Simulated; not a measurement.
BSiH4I: several calculations on one system

## 1. Relaxation

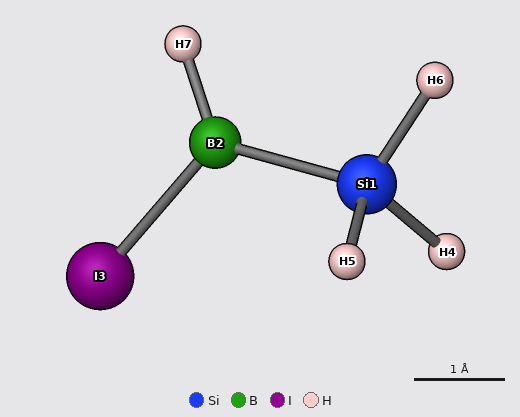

Starting structure of BSiH4I. Style: ball-and-stick. Shown at a tilt.

Level of theory: RKS PBE0-D4/def2-TZVP.

Input file:
```yaml
crystal:
  periodic: [false, false, false]
  atoms:
    - {symbol: Si, position_ang: [-0.684360, 0.485020, -0.196700]}
    - {symbol: B, position_ang: [0.837640, -0.538590, 0.525070]}
    - {symbol: I, position_ang: [2.058190, -1.690010, -0.734020]}
    - {symbol: H, position_ang: [-1.669740, -0.397210, -0.840120]}
    - {symbol: H, position_ang: [-0.254920, 1.438410, -1.230610]}
    - {symbol: H, position_ang: [-1.410930, 1.260480, 0.814900]}
    - {symbol: H, position_ang: [1.124120, -0.558100, 1.661500]}
basis:
  gaussian: {orbitals: def2-TZVP}
hamiltonian: {xc: pbe0, dispersion: d4}
relax: {f_tol: 0.005, max_steps: 200}
```

Question: Predict the outcome.

Answer: Over 28 accepted moves (33 points after the start) the energy falls by 0.049 eV. The largest force component goes from 0.46 to 0.00099 eV/Å. The line search rejected the trial steps at points 14, 15, 18, 21, 27 of the run, counted from 0. The forces were under the threshold at step 5 (counted from 0), but the run went on from there. I3 moves most after the best rigid fit: 0.86 Å. By element the largest moves are I 0.86 Å, H 0.80 Å, B 0.16 Å, Si 0.05 Å. Near-neighbour distances that change, for instance: Si1–B2 1.971 → 2.007 Å, Si1–H4 1.471 → 1.491 Å, B2–H7 1.172 → 1.192 Å, B2–I3 2.098 → 2.105 Å. Among the angles between lasting bonds that change: B2–Si1–H6 113.9° → 108.9°, H4–Si1–H5 106.1° → 109.1°, B2–Si1–H4 111.5° → 108.9°. Among other motions, groups turn about Si1–B2 by about 60°.

The structure at the end:

```xyz
7

Si   -0.7008    0.5018   -0.2454
B     0.7538   -0.6674    0.4919
I     2.5393   -1.0004   -0.5727
H    -1.9531   -0.2994   -0.3574
H    -0.3692    1.0744   -1.5751
H    -0.9591    1.6134    0.7141
H     0.6890   -1.2223    1.5446
```

After the run, drawn alike:

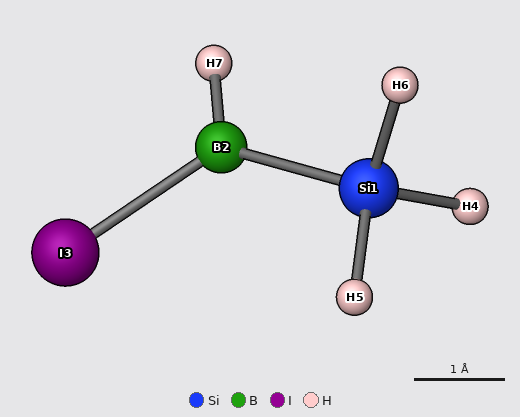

## 2. A change

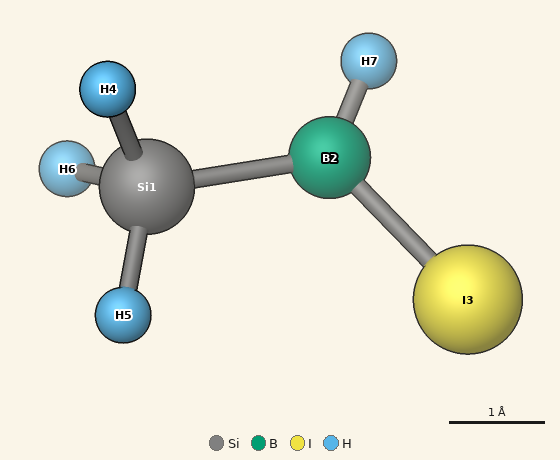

The starting point is BSiH4I. The picture is a ball-and-stick view, seen at a tilt.

These are results of an electronic-structure code, RHF-CCSD(T), frozen core/def2-TZVPP, not measurements.

The variant: All atoms are moved at random (σ = 0.02 Å) from the PBE0-D4/def2-TZVP minimum.

Input
```yaml
crystal:
  periodic: [false, false, false]
  atoms:
    - {symbol: Si, position_ang: [-0.688758, 0.515460, -0.241057]}
    - {symbol: B, position_ang: [0.769254, -0.635162, 0.482135]}
    - {symbol: I, position_ang: [2.526733, -0.975583, -0.582014]}
    - {symbol: H, position_ang: [-1.968916, -0.301264, -0.354218]}
    - {symbol: H, position_ang: [-0.367665, 1.067581, -1.577096]}
    - {symbol: H, position_ang: [-0.992408, 1.620012, 0.706555]}
    - {symbol: H, position_ang: [0.697807, -1.227824, 1.577614]}
basis:
  gaussian: {orbitals: def2-TZVPP}
correlation: {method: ccsd_t}
output: {forces: true}
```

Question: What is the effect?

Answer: The energy rises by 0.057 eV. The largest force is 1.5 eV/Å, on B2. The forces mostly point back along the displacements (cosine −0.76). At other levels of theory the same distortion costs 0.040 eV (RKS PBE-D4/def2-TZVPP), 0.053 eV (RKS r2SCAN-D4/def2-TZVPP), 0.051 eV (RKS PBE0-D4/def2-TZVPP), 0.062 eV (RKS wB97M-V/def2-TZVPP). Among the bonded contacts that change: B2–H7 1.192 → 1.248 Å, Si1–H4 1.491 → 1.523 Å, B2–I3 2.105 → 2.083 Å, Si1–B2 2.007 → 1.993 Å.

## 3. A change

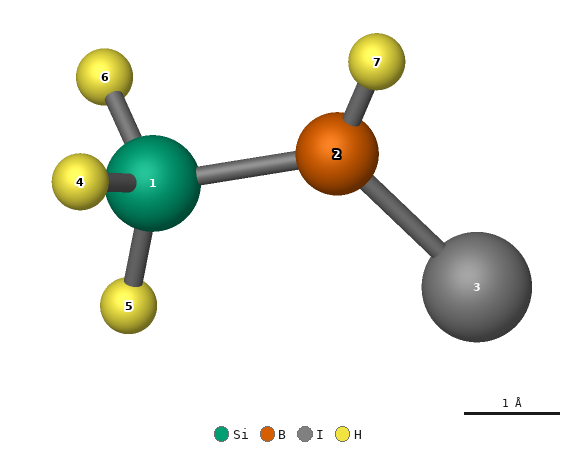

The starting point is BSiH4I. A ball-and-stick model, seen at a tilt.

Theory: RKS r2SCAN-D4/def2-TZVPP.

Change: All atoms are moved at random (σ = 0.09 Å) from the PBE0-D4/def2-TZVP minimum.

Question: What is the effect?

Answer: It costs 67.0 kJ/mol. The largest force is 4.8 eV/Å, on Si1. The forces point partly back along the displacements (cosine −0.64). At other levels of theory the same distortion costs 61.3 kJ/mol (RKS PBE-D4/def2-TZVPP), 66.2 kJ/mol (RKS PBE0-D4/def2-TZVPP), 70.3 kJ/mol (RKS wB97M-V/def2-TZVPP), 72.6 kJ/mol (RHF-CCSD(T), frozen core/def2-TZVPP). Among the bonded contacts that change: Si1–B2 2.007 → 1.871 Å, B2–I3 2.105 → 1.982 Å, Si1–H5 1.485 → 1.562 Å, Si1–H6 1.491 → 1.561 Å. Bond angles that change, for instance: B2–Si1–H4 108.9° → 122.3°, H5–Si1–H6 109.1° → 98.3°.

Drawn alike, the variant:

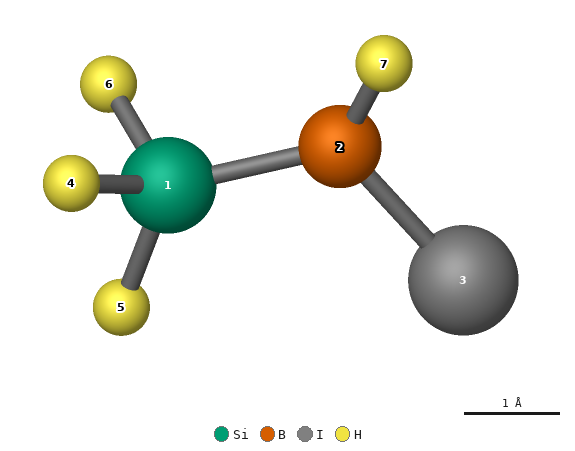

## 4. Distortion

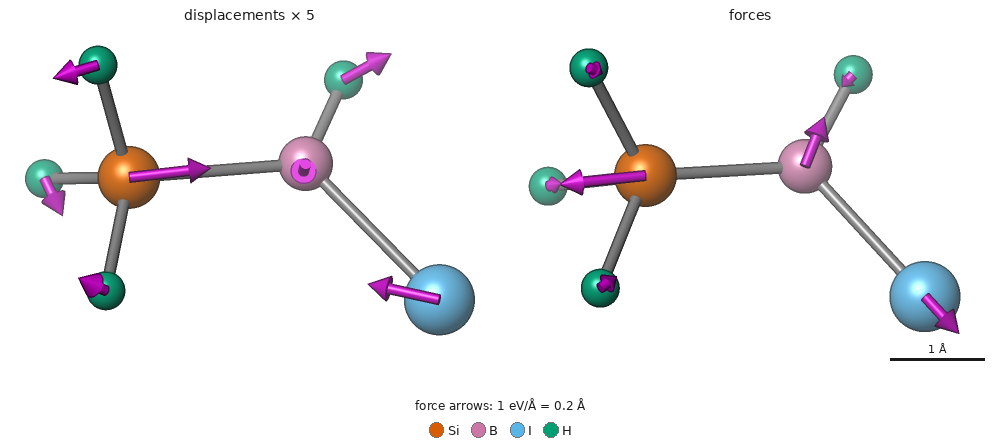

Left: BSiH4I, with purple arrows for the displacements applied to it. Right: the displaced structure with the computed forces. A ball-and-stick model, seen at a tilt.

All numbers below come from RKS r2SCAN-D4/def2-TZVPP.

Question: Describe the distortion and the response.

Answer: All atoms are moved at random (σ = 0.09 Å) from the PBE0-D4/def2-TZVP minimum. It costs 0.694 eV. The largest force is 4.8 eV/Å, on the Si atom. The forces point partly back along the displacements (cosine −0.64). At other levels of theory the same distortion costs 0.635 eV (RKS PBE-D4/def2-TZVPP), 0.686 eV (RKS PBE0-D4/def2-TZVPP), 0.728 eV (RKS wB97M-V/def2-TZVPP), 0.752 eV (RHF-CCSD(T), frozen core/def2-TZVPP). Near-neighbour distances before and after: B–Si 2.007 → 1.871 Å, B–I 2.105 → 1.982 Å, H–Si 1.489 → 1.547 to 1.562 Å, B–H 1.192 → 1.228 Å. Among the angles between lasting bonds that change: B–Si–H 108.9° → 122.3°, H–Si–H 109.1° → 98.3°.

Wall time of the runs with 7 atoms in the input: PBE-D4/def2-TZVPP (3 runs), 1.1 to 1.9 s each; PBE0-D4/def2-TZVPP (3 runs), 1.2 to 3 s each; r2SCAN-D4/def2-TZVPP (3 runs), 1.9 to 3 s each; wB97M-V/def2-TZVPP (3 runs), 4.4 to 7 s each; PBE0-D4/def2-TZVP relaxation, 57 s; CCSD(T)/def2-TZVPP (3 runs), 20 s to 4.8 min each. They ran on 2 threads (processor not recorded). Each time covers all that its run computed. The program was a development build.
